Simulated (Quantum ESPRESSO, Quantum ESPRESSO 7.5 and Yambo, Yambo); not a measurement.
## ZrS2 (1T monolayer): G0W0 with Yambo, start to end

Wanted: ground state, empty states, screening and self-energy for ZrS2 (1T monolayer).

Main program and level: Quantum ESPRESSO 7.5 and Yambo 5.3.0; PBE and many-body steps on it, plane waves.

### Step 1. The starting structure

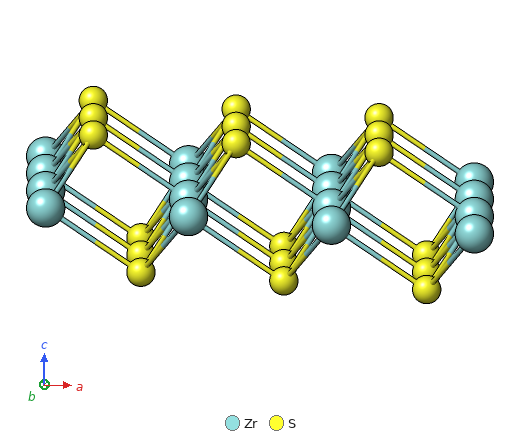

The starting structure, seen nearly edge on (zirconium light teal, sulfur yellow). 3×3×1 cells are drawn. Some periodic images of atoms are drawn too.

The cell holds 3 atoms: 1 Zr and 2 S. Cell: a = 3.689 Å, b = 3.689 Å, c = 16.000 Å, α = 90.0°, β = 90.0°, γ = 120.0°. Vacuum lies along c.

The structure was relaxed with PBE. The runs that relaxed it are not among those shown.

### Step 2. Ground state

This step: Quantum ESPRESSO 7.5; DFT, PBE, plane waves, norm-conserving pseudopotentials.

The ground-state density comes first.

Contents of pw.in:

```
&control
  calculation = 'scf'
  prefix = 'x'
  outdir = 'o'
  pseudo_dir = 'pseudo'
/
&system
  ibrav = 0
  nat = 3
  ntyp = 2
  ecutwfc = 58.0
  nbnd = 17
  force_symmorphic = .true.
/
&electrons
  conv_thr = 1e-10
  electron_maxstep = 80
  mixing_beta = 0.5
/
ATOMIC_SPECIES
  Zr 91.224 Zr.upf
  S 32.06 S.upf
CELL_PARAMETERS angstrom
  3.6890878886 -0.0000000002 0.0000000000
  -1.8445439442 3.1948438284 0.0000000000
  0.0000000000 0.0000000000 16.0000000000
ATOMIC_POSITIONS crystal
  Zr 0.0000000000 0.0000000000 0.5000000000
  S 0.3333333333 0.6666666667 0.5903858187
  S 0.6666666667 0.3333333333 0.4096141813
K_POINTS automatic
  9 9 1 0 0 0
```

The run is started by

```bash
OMP_NUM_THREADS=1 mpirun -n 8 pw.x -nk 8 -in pw.in > pw.out
```

The program printed:

```text
Program PWSCF v.7.5 starts

     This program is part of the open-source Quantum ESPRESSO suite
     for quantum simulation of materials; please cite
         "P. Giannozzi et al., J. Phys.:Condens. Matter 21 395502 (2009);
         "P. Giannozzi et al., J. Phys.:Condens. Matter 29 465901 (2017);
         "P. Giannozzi et al., J. Chem. Phys. 152 154105 (2020);
     in publications or presentations arising from this work. More details at
     Message from routine setup:
     using ibrav=0 with symmetry is DISCOURAGED, use correct ibrav instead

     G-vector sticks info

     bravais-lattice index     =            0
     lattice parameter (alat)  =       6.9714  a.u.
     unit-cell volume          =    1272.5804 (a.u.)^3
     number of atoms/cell      =            3
     number of atomic types    =            2
     number of electrons       =        24.00
     number of Kohn-Sham states=           17
     kinetic-energy cutoff     =      58.0000  Ry
     charge density cutoff     =     232.0000  Ry
     scf convergence threshold =      1.0E-10
     mixing beta               =       0.5000
     number of iterations used =            8  plain     mixing
     Exchange-correlation= PBE
                           (   1   4   3   4   0   0   0)

     celldm(1)=   6.971366  celldm(2)=   0.000000  celldm(3)=   0.000000
     celldm(4)=   0.000000  celldm(5)=   0.000000  celldm(6)=   0.000000

     crystal axes: (cart. coord. in units of alat)
               a(1) = (   1.000000  -0.000000   0.000000 )
               a(2) = (  -0.500000   0.866025   0.000000 )
               a(3) = (   0.000000   0.000000   4.337115 )

     reciprocal axes: (cart. coord. in units 2 pi/alat)
               b(1) = (  1.000000  0.577350 -0.000000 )
               b(2) = (  0.000000  1.154701 -0.000000 )
               b(3) = ( -0.000000 -0.000000  0.230568 )
     Pseudo is Norm-conserving + core correction, Zval = 12.0
     Generated using ONCVPSP code by D. R. Hamann
     Using radial grid of 1622 points,  6 beta functions with:
     Pseudo is Norm-conserving + core correction, Zval =  6.0
     Generated using ONCVPSP code by D. R. Hamann
     Using radial grid of 1146 points,  6 beta functions with:
     Zr               12.00    91.22400     Zr( 1.00)
     S                 6.00    32.06000     S ( 1.00)

     12 Sym. Ops., with inversion, found

   Cartesian axes

     site n.     atom                  positions (alat units)
         1        Zr     tau(   1) = (   0.0000000   0.0000000   2.1685577  )
         2        S      tau(   2) = (  -0.0000000   0.5773503   2.5605714  )
         3        S      tau(   3) = (   0.5000000   0.2886751   1.7765440  )

     number of k points=    12
                       cart. coord. in units 2pi/alat
        k(    1) = (   0.0000000   0.0000000   0.0000000), wk =   0.0246914
        k(    2) = (   0.0000000   0.1283001   0.0000000), wk =   0.1481481
        k(    3) = (   0.0000000   0.2566001   0.0000000), wk =   0.1481481
        k(    4) = (   0.0000000   0.3849002   0.0000000), wk =   0.1481481
        k(    5) = (   0.0000000   0.5132002   0.0000000), wk =   0.1481481
        k(    6) = (   0.1111111   0.1924501   0.0000000), wk =   0.1481481
        k(    7) = (   0.1111111   0.3207501   0.0000000), wk =   0.2962963
        k(    8) = (   0.1111111   0.4490502   0.0000000), wk =   0.2962963
        k(    9) = (   0.1111111   0.5773503   0.0000000), wk =   0.1481481
        k(   10) = (   0.2222222   0.3849002   0.0000000), wk =   0.1481481
        k(   11) = (   0.2222222   0.5132002   0.0000000), wk =   0.2962963
        k(   12) = (   0.3333333   0.5773503   0.0000000), wk =   0.0493827

     Dense  grid:    75831 G-vectors     FFT dimensions: (  36,  36, 150)

     Initial potential from superposition of free atoms

     starting charge      23.9976, renormalised to      24.0000
     Starting wfcs are   18 randomized atomic wfcs

     per-process dynamical memory:    56.1 Mb

     Self-consistent Calculation

     iteration #  1     ecut=    58.00 Ry     beta= 0.50

     Threshold (ethr) on eigenvalues was too large:
     Diagonalizing with lowered threshold

     total energy              =    -145.67468533 Ry
     estimated scf accuracy    <       0.21268211 Ry

     iteration #  2     ecut=    58.00 Ry     beta= 0.50

     total energy              =    -145.70281387 Ry
     estimated scf accuracy    <       0.10497623 Ry

     iteration #  3     ecut=    58.00 Ry     beta= 0.50

     total energy              =    -145.72941513 Ry
     estimated scf accuracy    <       0.02042816 Ry

     iteration #  4     ecut=    58.00 Ry     beta= 0.50

     total energy              =    -145.73175150 Ry
     estimated scf accuracy    <       0.00117188 Ry

     iteration #  5     ecut=    58.00 Ry     beta= 0.50

     total energy              =    -145.73192759 Ry
     estimated scf accuracy    <       0.00039544 Ry

     iteration #  6     ecut=    58.00 Ry     beta= 0.50

     total energy              =    -145.73197203 Ry
     estimated scf accuracy    <       0.00001292 Ry

     iteration #  7     ecut=    58.00 Ry     beta= 0.50

     total energy              =    -145.73197797 Ry
     estimated scf accuracy    <       0.00000529 Ry

     iteration #  8     ecut=    58.00 Ry     beta= 0.50

     total energy              =    -145.73197857 Ry
     estimated scf accuracy    <       0.00000071 Ry

     iteration #  9     ecut=    58.00 Ry     beta= 0.50

     total energy              =    -145.73197866 Ry
     estimated scf accuracy    <       0.00000003 Ry

     iteration # 10     ecut=    58.00 Ry     beta= 0.50

     total energy              =    -145.73197867 Ry
     estimated scf accuracy    <       0.00000001 Ry

     iteration # 11     ecut=    58.00 Ry     beta= 0.50

     total energy              =    -145.73197867 Ry
     estimated scf accuracy    <          9.1E-10 Ry

     iteration # 12     ecut=    58.00 Ry     beta= 0.50

     total energy              =    -145.73197867 Ry
     estimated scf accuracy    <          1.7E-10 Ry

     iteration # 13     ecut=    58.00 Ry     beta= 0.50

     End of self-consistent calculation

          k = 0.0000 0.0000 0.0000 (  9571 PWs)   bands (ev):

   -50.5215 -28.5738 -28.4286 -28.4286 -13.9531 -12.8096  -5.2544  -4.2192
    -4.2192  -2.3878  -1.6160  -1.6160   0.0733   0.0733   1.0243   3.6152
     3.6152

          k = 0.0000 0.1283 0.0000 (  9567 PWs)   bands (ev):

   -50.5194 -28.5676 -28.4579 -28.4349 -13.8323 -12.8291  -5.1043  -4.4396
    -4.1458  -2.3586  -2.1328  -1.9314   0.1523   0.4648   1.1927   3.0958
     3.5383

          k = 0.0000 0.2566 0.0000 (  9525 PWs)   bands (ev):

   -50.5143 -28.5526 -28.5302 -28.4507 -13.5192 -12.8714  -4.8436  -4.6166
    -3.9956  -3.5613  -2.3757  -1.9720  -0.0086   1.0887   1.5441   2.8633
     3.5043

          k = 0.0000 0.3849 0.0000 (  9500 PWs)   bands (ev):

     [... further k-points ...]

     highest occupied, lowest unoccupied level (ev):    -1.6160   -0.3865

!    total energy              =    -145.73197867 Ry
     estimated scf accuracy    <          3.3E-11 Ry

     The total energy is the sum of the following terms:
     one-electron contribution =    -510.06976993 Ry
     hartree contribution      =     255.80563088 Ry
     xc contribution           =     -32.71043006 Ry
     ewald contribution        =     141.24259045 Ry

     convergence has been achieved in  13 iterations

     XML data file, charge density, pseudopotentials, collected wavefunctions

=------------------------------------------------------------------------------=
   JOB DONE.
=------------------------------------------------------------------------------=
```

It took 9.6 s on 8 MPI ranks of Intel Xeon Platinum 8559C (Emerald Rapids), shared host; peak memory 0.78 GiB.

This step gave:

```
total energy               : -1982.7846 eV
gap                        : 1.230 eV
k of the valence top       : 0, 0, 0
k of the conduction bottom : 0, 0.4444, 0
least direct gap           : 1.689 eV
```

The gap is indirect, with the least direct gap 0.46 eV higher.

### Step 3. Bands along the symmetry lines

Levels along a band path, at the cheap level, show where the edges lie and whether the meshes to come will hold them.

Contents of pw.in:

```
&control
  calculation = 'bands'
  prefix = 'x'
  outdir = 'o'
  pseudo_dir = 'pseudo'
/
&system
  ibrav = 0
  nat = 3
  ntyp = 2
  ecutwfc = 58.0
  nbnd = 18
  force_symmorphic = .true.
/
&electrons
  conv_thr = 1e-9
  electron_maxstep = 80
  diago_full_acc = .true.
  diago_thr_init = 5e-6
/
ATOMIC_SPECIES
  Zr 91.224 Zr.upf
  S 32.06 S.upf
CELL_PARAMETERS angstrom
  3.6890878886 -0.0000000002 0.0000000000
  -1.8445439442 3.1948438284 0.0000000000
  0.0000000000 0.0000000000 16.0000000000
ATOMIC_POSITIONS crystal
  Zr 0.0000000000 0.0000000000 0.5000000000
  S 0.3333333333 0.6666666667 0.5903858187
  S 0.6666666667 0.3333333333 0.4096141813
K_POINTS crystal
  25
  0.00000000 0.00000000 0.00000000 1
  0.06250000 0.00000000 0.00000000 1
  0.12500000 0.00000000 0.00000000 1
  0.18750000 0.00000000 0.00000000 1
  0.25000000 0.00000000 0.00000000 1
  0.31250000 0.00000000 0.00000000 1
  0.37500000 0.00000000 0.00000000 1
  0.43750000 0.00000000 0.00000000 1
  0.50000000 0.00000000 0.00000000 1
  0.47916667 0.04166667 0.00000000 1
  0.45833333 0.08333333 0.00000000 1
  0.43750000 0.12500000 0.00000000 1
  0.41666666 0.16666666 0.00000000 1
  0.39583333 0.20833333 0.00000000 1
  0.37500000 0.25000000 0.00000000 1
  0.35416666 0.29166666 0.00000000 1
  0.33333333 0.33333333 0.00000000 1
  0.29166666 0.29166666 0.00000000 1
  0.25000000 0.25000000 0.00000000 1
  0.20833333 0.20833333 0.00000000 1
  0.16666666 0.16666666 0.00000000 1
  0.12500000 0.12500000 0.00000000 1
  0.08333333 0.08333333 0.00000000 1
  0.04166667 0.04166667 0.00000000 1
  0.00000000 0.00000000 0.00000000 1
```

The program printed:

```text
[banner, memory and clock lines left out]
Program PWSCF v.7.5 starts

     Atomic positions and unit cell read from directory:
     o/x.save/

     Message from routine setup:
     using ibrav=0 with symmetry is DISCOURAGED, use correct ibrav instead

     G-vector sticks info

     bravais-lattice index     =            0
     lattice parameter (alat)  =       6.9714  a.u.
     unit-cell volume          =    1272.5804 (a.u.)^3
     number of atoms/cell      =            3
     number of atomic types    =            2
     number of electrons       =        24.00
     number of Kohn-Sham states=           18
     kinetic-energy cutoff     =      58.0000  Ry
     charge density cutoff     =     232.0000  Ry
     Exchange-correlation= PBE
                           (   1   4   3   4   0   0   0)

     celldm(1)=   6.971366  celldm(2)=   0.000000  celldm(3)=   0.000000
     celldm(4)=   0.000000  celldm(5)=   0.000000  celldm(6)=   0.000000

     crystal axes: (cart. coord. in units of alat)
               a(1) = (   1.000000  -0.000000   0.000000 )
               a(2) = (  -0.500000   0.866025   0.000000 )
               a(3) = (   0.000000   0.000000   4.337115 )

     reciprocal axes: (cart. coord. in units 2 pi/alat)
               b(1) = (  1.000000  0.577350 -0.000000 )
               b(2) = (  0.000000  1.154701 -0.000000 )
               b(3) = ( -0.000000 -0.000000  0.230568 )
     Pseudo is Norm-conserving + core correction, Zval = 12.0
     Generated using ONCVPSP code by D. R. Hamann
     Using radial grid of 1622 points,  6 beta functions with:
     Pseudo is Norm-conserving + core correction, Zval =  6.0
     Generated using ONCVPSP code by D. R. Hamann
     Using radial grid of 1146 points,  6 beta functions with:
     Zr               12.00    91.22400     Zr( 1.00)
     S                 6.00    32.06000     S ( 1.00)

     12 Sym. Ops., with inversion, found

   Cartesian axes

     site n.     atom                  positions (alat units)
         1        Zr     tau(   1) = (   0.0000000   0.0000000   2.1685577  )
         2        S      tau(   2) = (  -0.0000000   0.5773503   2.5605714  )
         3        S      tau(   3) = (   0.5000000   0.2886751   1.7765440  )

     number of k points=    25
                       cart. coord. in units 2pi/alat
        k(    1) = (   0.0000000   0.0000000   0.0000000), wk =   0.0800000
        k(    2) = (   0.0625000   0.0360844   0.0000000), wk =   0.0800000
        k(    3) = (   0.1250000   0.0721688   0.0000000), wk =   0.0800000
[...]
[... 13 further rows ...]
        k(   24) = (   0.0416667   0.0721688   0.0000000), wk =   0.0800000
        k(   25) = (   0.0000000   0.0000000   0.0000000), wk =   0.0800000

     Dense  grid:    75831 G-vectors     FFT dimensions: (  36,  36, 150)

     The potential is recalculated from file :
     o/x.save/charge-density

     Starting wfcs are   18 randomized atomic wfcs

     Band Structure Calculation

     End of band structure calculation

          k = 0.0000 0.0000 0.0000 (  9571 PWs)   bands (ev):

   -50.5215 -28.5739 -28.4287 -28.4287 -13.9532 -12.8096  -5.2544  -4.2192
    -4.2192  -2.3878  -1.6161  -1.6160   0.0732   0.0732   1.0242   3.6151
     3.6151   3.9100

          k = 0.0625 0.0361 0.0000 (  9563 PWs)   bands (ev):

   -50.5209 -28.5719 -28.4382 -28.4307 -13.9141 -12.8160  -5.2057  -4.3025
[...]
3.5857   4.0258

          k = 0.1250 0.0722 0.0000 (  9559 PWs)   bands (ev):

[...]
3.5249   4.3282

[...]
k = 0.0417 0.0722 0.0000 (  9561 PWs)   bands (ev):

[...]
3.5644   4.0662

          k = 0.0000 0.0000 0.0000 (  9571 PWs)   bands (ev):

   -50.5215 -28.5739 -28.4287 -28.4287 -13.9532 -12.8096  -5.2544  -4.2192
    -4.2192  -2.3878  -1.6161  -1.6160   0.0732   0.0732   1.0242   3.6151
     3.6151   3.9100

     XML data file, pseudopotentials, collected wavefunctions
```

The job ended after 5.5 s (8 MPI ranks; peak memory 0.72 GiB).

Numbers from this step:

* gap: 1.208 eV
* k of the valence top: 0, 0, 0
* k of the conduction bottom: 0.5, 0, 0
* least direct gap: 1.689 eV

The gap is 1.208 eV, −0.022 eV from the run before at this level.

Electronic bands along the path, in eV, zero at the top of the highest filled band:

| point | band 9 | band 10 | band 11 | band 12 | band 13 | band 14 | band 15 | band 16 |
| --- | --- | --- | --- | --- | --- | --- | --- | --- |
| Γ | -2.60 | -0.77 | 0.00 | 0.00 | 1.69 | 1.69 | 2.64 | 5.23 |
| M | -2.36 | -2.16 | -1.10 | -0.93 | 1.21 | 3.35 | 3.63 | 5.58 |
| K | -3.03 | -1.75 | -1.75 | -1.50 | 2.38 | 3.17 | 3.17 | 5.30 |
| Γ | -2.60 | -0.77 | 0.00 | 0.00 | 1.69 | 1.69 | 2.64 | 5.23 |

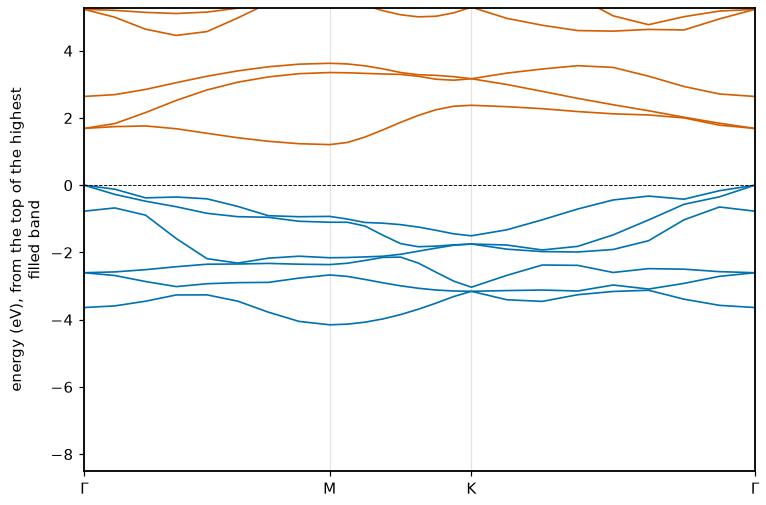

Electronic bands along the path; lines of filled and empty bands in two colours.

### Step 4. Empty states on the mesh, 6×6×1 mesh, 100 bands

The sums over transitions need many empty states on a uniform mesh; this step solves for them.

Contents of pw.in:

```
&control
  calculation = 'nscf'
  prefix = 'x'
  outdir = 'o'
  pseudo_dir = 'pseudo'
/
&system
  ibrav = 0
  nat = 3
  ntyp = 2
  ecutwfc = 58.0
  nbnd = 100
  force_symmorphic = .true.
/
&electrons
  conv_thr = 1e-9
  electron_maxstep = 80
  diago_full_acc = .true.
  diago_thr_init = 5e-6
/
ATOMIC_SPECIES
  Zr 91.224 Zr.upf
  S 32.06 S.upf
CELL_PARAMETERS angstrom
  3.6890878886 -0.0000000002 0.0000000000
  -1.8445439442 3.1948438284 0.0000000000
  0.0000000000 0.0000000000 16.0000000000
ATOMIC_POSITIONS crystal
  Zr 0.0000000000 0.0000000000 0.5000000000
  S 0.3333333333 0.6666666667 0.5903858187
  S 0.6666666667 0.3333333333 0.4096141813
K_POINTS automatic
  6 6 1 0 0 0
```

The run is started by

```bash
OMP_NUM_THREADS=1 mpirun -n 8 pw.x -nk 4 -in pw.in > pw.out
```

The program printed:

```text
[banner, memory and clock lines left out]
Program PWSCF v.7.5 starts

     Atomic positions and unit cell read from directory:
     o/x.save/

     Message from routine setup:
     using ibrav=0 with symmetry is DISCOURAGED, use correct ibrav instead

     bravais-lattice index     =            0
     lattice parameter (alat)  =       6.9714  a.u.
     unit-cell volume          =    1272.5804 (a.u.)^3
     number of atoms/cell      =            3
     number of atomic types    =            2
     number of electrons       =        24.00
     number of Kohn-Sham states=          100
     kinetic-energy cutoff     =      58.0000  Ry
     charge density cutoff     =     232.0000  Ry
     Exchange-correlation= PBE
                           (   1   4   3   4   0   0   0)

     celldm(1)=   6.971366  celldm(2)=   0.000000  celldm(3)=   0.000000
     celldm(4)=   0.000000  celldm(5)=   0.000000  celldm(6)=   0.000000

     crystal axes: (cart. coord. in units of alat)
               a(1) = (   1.000000  -0.000000   0.000000 )
               a(2) = (  -0.500000   0.866025   0.000000 )
               a(3) = (   0.000000   0.000000   4.337115 )

     reciprocal axes: (cart. coord. in units 2 pi/alat)
               b(1) = (  1.000000  0.577350 -0.000000 )
               b(2) = (  0.000000  1.154701 -0.000000 )
               b(3) = ( -0.000000 -0.000000  0.230568 )
     Pseudo is Norm-conserving + core correction, Zval = 12.0
     Generated using ONCVPSP code by D. R. Hamann
     Using radial grid of 1622 points,  6 beta functions with:
     Pseudo is Norm-conserving + core correction, Zval =  6.0
     Generated using ONCVPSP code by D. R. Hamann
     Using radial grid of 1146 points,  6 beta functions with:
     Zr               12.00    91.22400     Zr( 1.00)
     S                 6.00    32.06000     S ( 1.00)

     12 Sym. Ops., with inversion, found

   Cartesian axes

     site n.     atom                  positions (alat units)
         1        Zr     tau(   1) = (   0.0000000   0.0000000   2.1685577  )
         2        S      tau(   2) = (  -0.0000000   0.5773503   2.5605714  )
         3        S      tau(   3) = (   0.5000000   0.2886751   1.7765440  )

     number of k points=     7
                       cart. coord. in units 2pi/alat
        k(    1) = (   0.0000000   0.0000000   0.0000000), wk =   0.0555556
        k(    2) = (   0.0000000   0.1924501   0.0000000), wk =   0.3333333
        k(    3) = (   0.0000000   0.3849002   0.0000000), wk =   0.3333333
        k(    4) = (  -0.0000000  -0.5773503   0.0000000), wk =   0.1666667
        k(    5) = (   0.1666667   0.2886751   0.0000000), wk =   0.3333333
        k(    6) = (   0.1666667   0.4811252   0.0000000), wk =   0.6666667
        k(    7) = (   0.3333333   0.5773503   0.0000000), wk =   0.1111111

     Dense  grid:    75831 G-vectors     FFT dimensions: (  36,  36, 150)

     The potential is recalculated from file :
     o/x.save/charge-density

     Starting wfcs are   18 randomized atomic wfcs +   82 random wfcs

     Band Structure Calculation

     End of band structure calculation

          k = 0.0000 0.0000 0.0000 (  9571 PWs)   bands (ev):

   -50.5215 -28.5739 -28.4287 -28.4287 -13.9532 -12.8096  -5.2544  -4.2192
    -4.2192  -2.3878  -1.6161  -1.6161   0.0732   0.0732   1.0242   3.6151
     3.6151   3.9100   4.5315   4.7384   5.1738   6.7995   7.4873   8.2044
[...]
31.5488  31.5676  32.7408  32.7408

          k = 0.0000 0.1925 0.0000 (  9531 PWs)   bands (ev):

[...]
31.7577  32.3043  32.8505  33.1330

          k = 0.0000 0.3849 0.0000 (  9500 PWs)   bands (ev):

[...]
28.6626  28.9626  29.3586  29.4932  29.9395  30.1457  30.4806  30.6140
    30.9128  30.9634  31.2667  31.3435  31.7911  31.8580  32.3495  32.4624
    32.6390  33.0330  33.2978  33.8493

          k =-0.0000-0.5774 0.0000 (  9430 PWs)   bands (ev):

     [... further k-points ...]

     highest occupied, lowest unoccupied level (ev):    -1.6161   -0.4081

     XML data file, pseudopotentials, collected wavefunctions
```

Wall time 11 s (8 MPI ranks); peak memory 0.8 GiB; 84 s of CPU time.

This step gave:

```
gap                                                           : 1.208 eV
k of the valence top                                          : 0, 0, 0
k of the conduction bottom                                    : 0, -0.5, 0
least direct gap                                              : 1.689 eV
k points computed                                             : 7
lowest point of the top converged band, above the valence top : 34.36 eV
```

On this mesh the gap is 1.208 eV.

[end of part 1 of 2]

[Paths, hosts, dates, memory and timing lines, banners, echoed tables and standing remarks are left out of the program output.]

[Logs are printed without paths, hosts, clocks, repeated set-up lines and the standing remarks that a program may print on its own settings, such as how far it seeks lower states.]

[Runs of the session that timed out or met a known fault of the program may be left out.]

[Hosts, paths, dates, database ids (printed as entryN), source tags and the programs' standing remarks are cut or masked in the printed files.]
